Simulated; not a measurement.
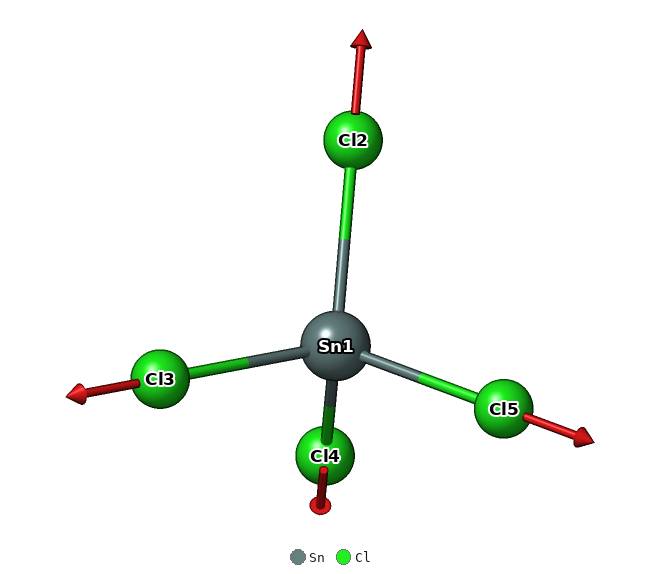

The arrows show one normal mode. Harmonic vibrations computed with RKS PBE0-D4/def2-TZVP, core potentials on Sn at a stationary point of the same level.

Question: What kind of motion is it?

Answer: Mostly in-phase stretching of 4 Sn–Cl bonds.

Question: At what wavenumber does it lie?

Answer: 367 cm⁻¹; it is mode 6 of 9 counted from the lowest.

Timing: the PBE0-D4/def2-TZVP vibrational analysis behind this (5 atoms in its input) took 1.8 min of wall time on 8 threads of Intel Xeon at 2.5 GHz. The host was shared, so the time is rough. The program was a development build.
